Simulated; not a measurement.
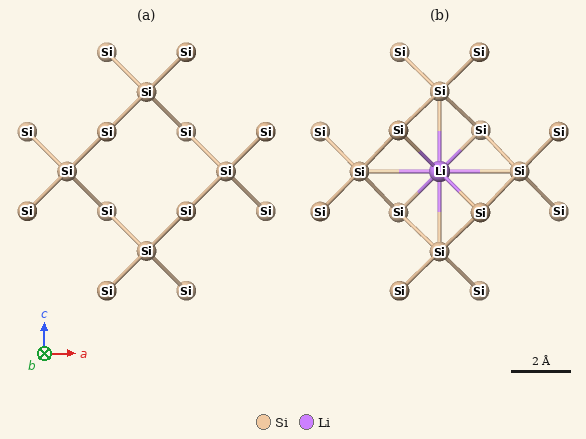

Left: perfect Si. Right: the same region with one point defect, after relaxing the atoms in a supercell of 64 sites. The picture is a ball-and-stick view of the atoms within 4.6 Å of one point, in a slice 4.2 Å thick across the line of sight, seen along the b axis.

Method: DFT, HSE06, PAW, plane waves. (plane-wave cutoff 420 eV; k-point mesh 1 × 1 × 1; mesh shifted by (0.25, 0.25, 0.25); no spin polarisation) Fermi-Dirac smearing of 0.01 eV. A uniform background neutralises the charged cell. The axes drawn are those of the host's conventional cell.

> What kind of defect was made?

An extra lithium atom is put between the host's atoms (an interstitial).

The charge state of the cell is +1.

> What does the relaxation do around it?

The Li atom starts with 10 Si at 2.35 to 2.72 Å around its place and ends with 10 Si at 2.43 to 2.74 Å. Of the host's atoms, a silicon atom moves furthest from its site, by 0.09 Å.

Limits of the set-up: the cell is charged, on a uniform background, and energies carry no finite-size correction.

Run time: the HSE06 relaxation behind this (65 atoms in its input) needed 12 s (wall time) on one NVIDIA GB200 GPU, with 8 threads of Arm Neoverse V2. The machine was shared with other jobs. The program was a development build.
